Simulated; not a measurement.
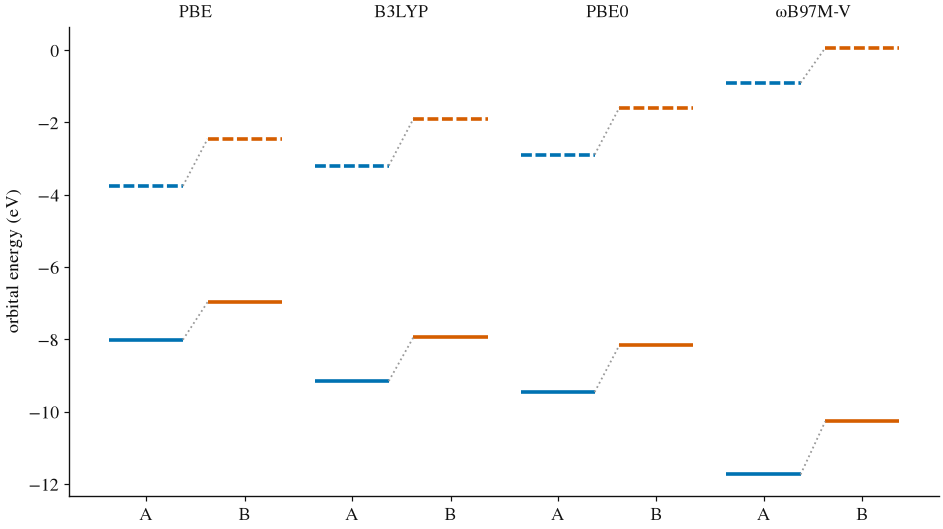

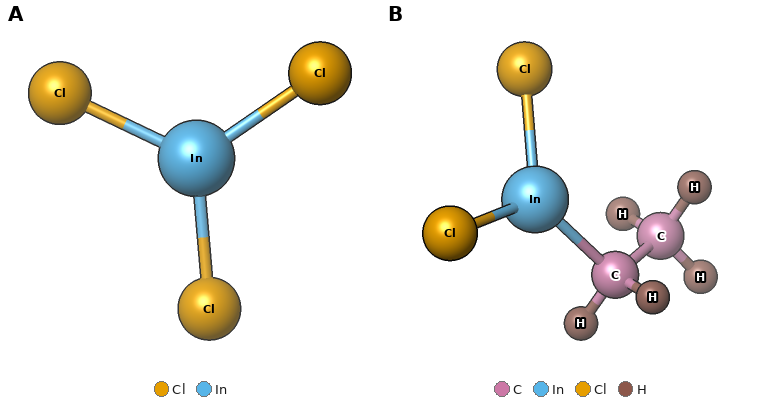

One change: A, InCl₃ (SMILES [Cl][In]([Cl])[Cl]), becomes B, C₂H₅Cl₂In (SMILES C[CH2][In]([Cl])[Cl]). Cl on In is replaced by C₂H₅. HOMO (solid) and LUMO (dashed) computed in def2-TZVPP at PBE0-D4/def2-TZVP geometries, both minima by their frequencies, gas phase. Empty levels above zero depend strongly on the basis.

### What does the change do to HOMO and LUMO?

PBE: the HOMO rises by 1.04 eV, the LUMO rises by 1.30 eV, and the separation goes from 4.26 to 4.51 eV. B3LYP: the HOMO rises by 1.22 eV, the LUMO rises by 1.30 eV, and the separation goes from 5.96 to 6.04 eV. PBE0: the HOMO rises by 1.30 eV, the LUMO rises by 1.30 eV, and the separation goes from 6.57 to 6.57 eV. ωB97M-V: the HOMO rises by 1.47 eV, the LUMO rises by 0.97 eV, and the separation goes from 10.83 to 10.33 eV.

### Do the functionals agree on the effect?

They agree on the direction for both levels; the HOMO shift lies between 1.04 and 1.47 eV and the LUMO shift between 0.97 and 1.30 eV, while the separations themselves differ by up to 6.6 eV between functionals.

Note: core potentials past krypton; spin-orbit coupling is left out, and with In it can shift these values; one conformer of each flexible molecule.
